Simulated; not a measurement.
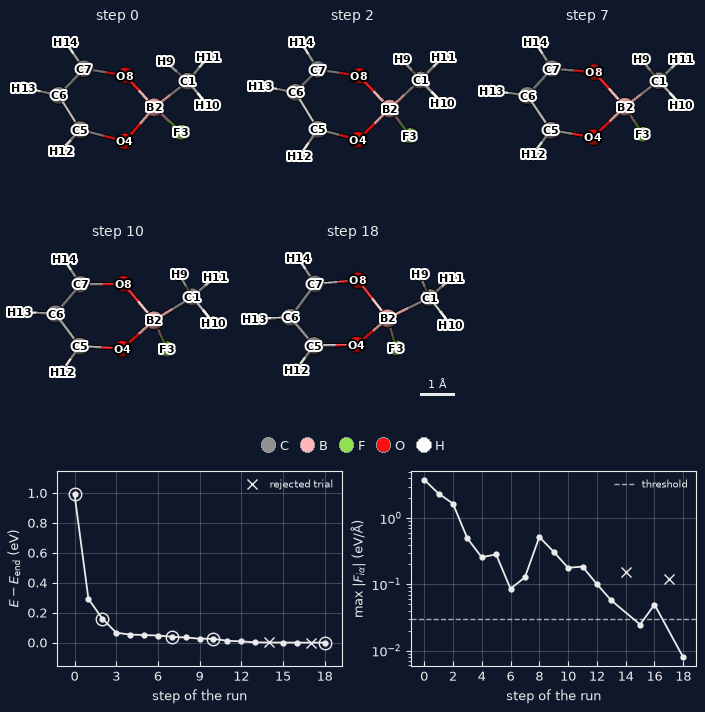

Frames of a relaxation of C$_{4}$H$_{6}$BFO$_{2}$ (coarse preliminary run), marked on the history of the run. Style: ball-and-stick. Shown from a free direction.

The start comes from a force field.

The calculation used RKS PBE-D4/def2-SVP. Settings: force threshold 0.03 eV/Å; at most 200 steps.

Describe the path.

The atom that moves furthest after the best rigid fit is H13 (0.78 Å). Largest moves by element: H 0.78 Å, F 0.60 Å, O 0.60 Å, C 0.35 Å, B 0.25 Å. Among the contacts that change: O4–C5 1.415 → 1.284 Å, C6–C7 1.490 → 1.401 Å, C1–H9 1.178 → 1.109 Å, B2–O8 1.494 → 1.561 Å. Among the angles between lasting bonds that change: C1–B2–F3 106.4° → 117.7°, B2–C1–H9 105.2° → 112.7°, H10–C1–H11 113.9° → 107.5°. After 16 accepted moves (18 points after the start) the energy has fallen by 0.991 eV. The largest force component goes from 3.8 to 0.0079 eV/Å. The line search rejected the trial steps at points 14, 17 of the run, counted from 0. The forces were under the threshold at step 15 (counted from 0), but the run went on from there. From step 0 to 2: F and H atoms move most (0.22 Å), energy −0.830 eV. From step 2 to 7: H13 moves most (0.24 Å), energy −0.121 eV. From step 7 to 10: H13 moves most (0.26 Å), energy −0.014 eV. From step 10 to 18: H13 moves most (0.33 Å), energy −0.025 eV.

```
step  E − E(0), eV  largest force component, eV/Å      note
   0        0.0000                         3.8139          
   1       -0.6985                         2.3545          
   2       -0.8300                         1.6598          
   3       -0.9248                         0.4978          
   4       -0.9369                         0.2569          
   5       -0.9400                         0.2841          
   6       -0.9434                         0.0862          
   7       -0.9515                         0.1278          
   8       -0.9565                         0.5209          
   9       -0.9645                         0.3109          
  10       -0.9654                         0.1783          
  11       -0.9786                         0.1858          
  12       -0.9824                         0.1011          
  13       -0.9892                         0.0573          
  14       -0.9891                         0.1514  rejected
  15       -0.9905                         0.0248          
  16       -0.9907                         0.0497          
  17       -0.9902                         0.1199  rejected
  18       -0.9909                         0.0079
```

A run of the calculation behind this (14 atoms in its input) took 37 s of wall time on 4 threads of Arm Neoverse V2. The command was `dft run in.yaml --threads 4 --pin off --events-out ev --progress --plain --max-ram 11315MiB`. The host was shared with other jobs. The program was a development build.
